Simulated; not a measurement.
# Counting the atoms in a cell of TlAgI₂

TlAgI₂, tetragonal, space group P4̄m2 (No. 115), with a = 4.751 Å and c = 7.663 Å. Cell and atoms were relaxed with PBEsol.

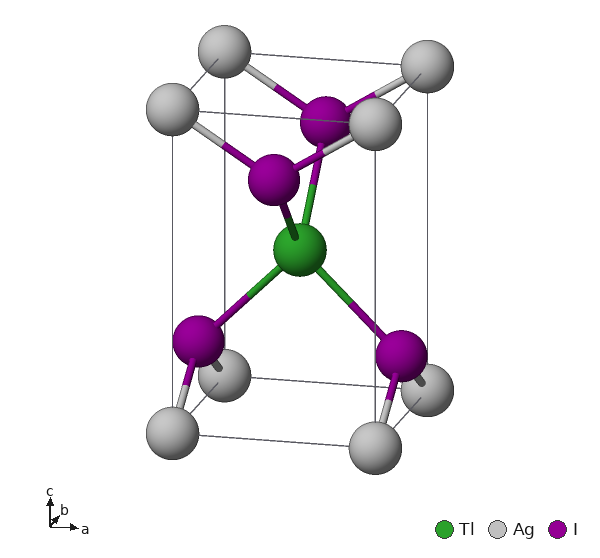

The picture shows more atoms than one cell owns: a corner is shared by eight cells, an edge by four and a face by two. That gives:

| element | place | drawn | share of each | atoms |
| --- | --- | --- | --- | --- |
| Tl | inside | 1 | 1 | 1 |
| Ag | at a corner | 8 | 1/8 | 1 |
| I | on a face | 4 | 1/2 | 2 |

So the cell holds 1 Tl, 1 Ag and 2 I, which is one formula unit of TlAgI₂.

Its volume is 172.94 Å³ and the atoms in it weigh 566.06 u, so the density is 566.06 × 1.6605 / 172.94 = 5.44 g/cm³.

This arrangement was built for the calculation; it isn't taken from a measured crystal.

Run time: 38 s on 4 threads of Arm Neoverse V2, shared host (cell relaxation, PBEsol, TlAgI2, 4 atoms, k-mesh 6×6×4, cutoff 420 eV).
